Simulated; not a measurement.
# Layer-resolved density of states of six layers of blue phosphorene

The density of states of six layers of blue phosphorene, projected onto the atoms of each layer (PBE-D3(BJ), 18 × 18 k-points in the plane). Symbols along the top name the layers, the dashed line is the valence edge. The brightest or darkest 1 % of values share one colour.

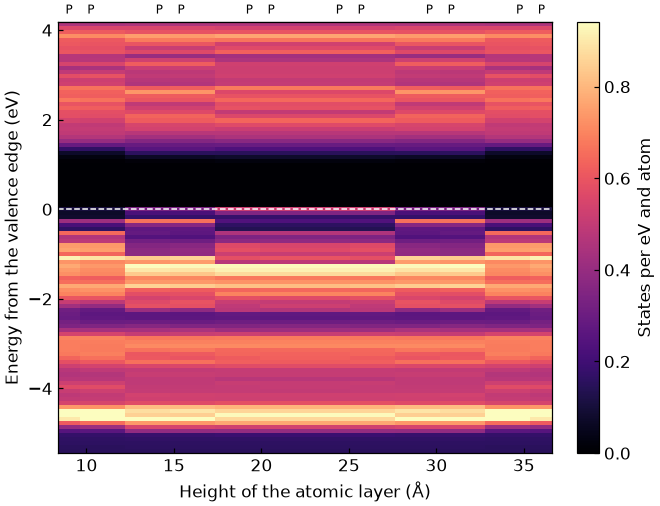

On this mesh of k-points the gap is 1.06 eV, and no layer has states in it. Only some of the empty bands were computed, so the map stops below the last of them and may lack states near its top.

Run time: 36 s on 4 threads of Arm Neoverse V1, shared host (SCF, bands and DOS, PBE-D3(BJ), P, 12 atoms, k-mesh 18×18×1, cutoff 420 eV).
